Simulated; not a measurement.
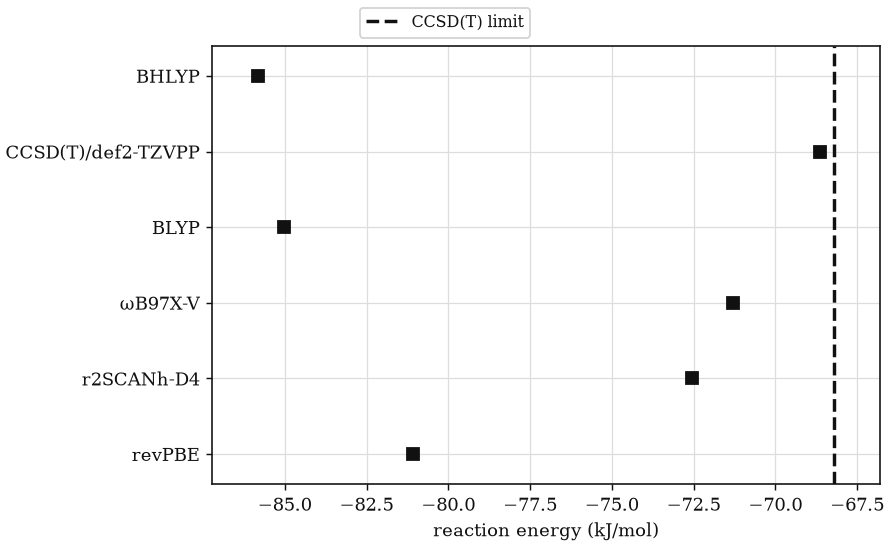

Electronic reaction energy of C₃H₉BS (CC(C)BS) + H₂ ([H][H]) → C₂H₇BS (CCBS) + CH₄ (C) (SMILES in brackets) at several levels (functionals in def2-TZVPP unless a basis is named), isolated molecules at PBE0-D4 triple-zeta geometries, minima by their frequencies, no zero-point or thermal terms. The line is frozen-core CCSD(T) at the basis limit (MP2 extrapolated from triple and quadruple zeta, plus CCSD(T) less MP2 in a smaller set). No dispersion term is added to BHLYP, BLYP and revPBE. The distance of CCSD(T)/def2-TZVPP to the limit includes basis error.

Question: Which level comes closest to the line (CCSD(T) limit), and which misses most?

Answer: Closest CCSD(T)/def2-TZVPP (−68.6 kJ/mol), against −68.2 kJ/mol; farthest BHLYP (−85.8 kJ/mol).

Question: Give the values.

Answer:
```
             level  kJ/mol  less CCSD(T) limit
             BHLYP   −85.8               −17.6
CCSD(T)/def2-TZVPP   −68.6                −0.4
              BLYP   −85.0               −16.8
           ωB97X-V   −71.3                −3.1
        r2SCANh-D4   −72.6                −4.3
            revPBE   −81.1               −12.9
     CCSD(T) limit   −68.2                 0.0
```

Caveats: one conformer of each flexible molecule.
